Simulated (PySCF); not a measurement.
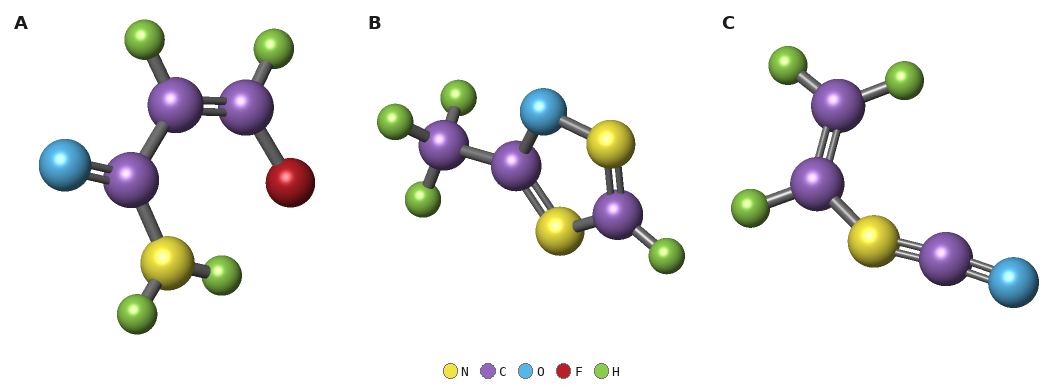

Simulated data, not a measurement (program: PySCF).

### Which panel belongs to which SMILES?
(1) NC(=O)/C=C\F
(2) C=CN=C=O
(3) Cc1ncno1

A is (1), B is (3), C is (2).

Time and hardware: 3 timed runs behind this (inputs of 8 to 10 atoms) needed 12 to 26 s of wall time each, on one thread of Arm Neoverse V1. The hosts were shared with other jobs.
